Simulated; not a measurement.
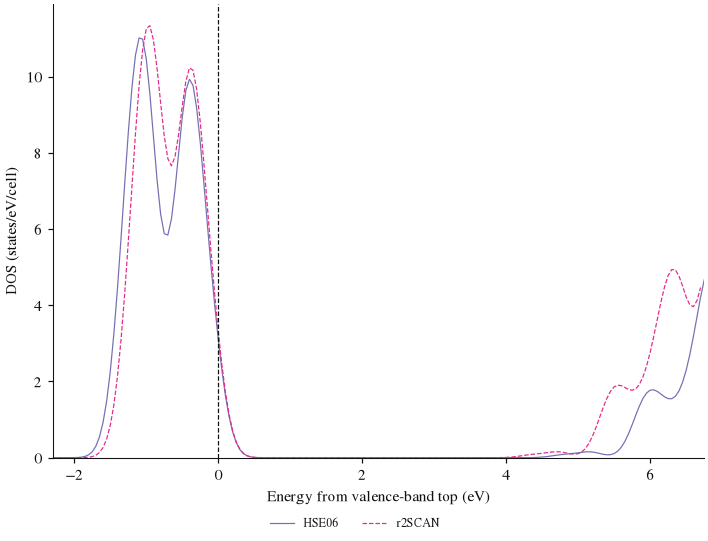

Total densities of states of Rb2IBr, space group R-3m (No. 166), 4 atoms in the cell, by two methods on the same cell. The curves are built from the levels of the k mesh with Gaussians 0.4 eV wide, which also blur the band edges. Each is counted from its own valence-band top.

**How do the methods compare?**

HSE06 gives a gap of 4.80 eV and r2SCAN gives a gap of 4.37 eV. In the window shown, the tallest filled peak lies at −1.1 eV in HSE06 and −0.9 eV in r2SCAN.

Settings. HSE06: DFT, HSE06, plane waves, PAW, no spin polarisation, 4×4×4 k mesh, 420 eV cutoff. r2SCAN: DFT, r2SCAN, plane waves, PAW, no spin polarisation, 4×4×4 k mesh, 500 eV cutoff.

Spin-orbit coupling is left out, which matters for I.

Timing: of two timed runs behind this (inputs of 4 atoms), the shorter needed 6.8 s of wall time and the longer 1.7 min, on 4 threads of Arm Neoverse N1. The hosts were shared with other jobs. The program was a development build.
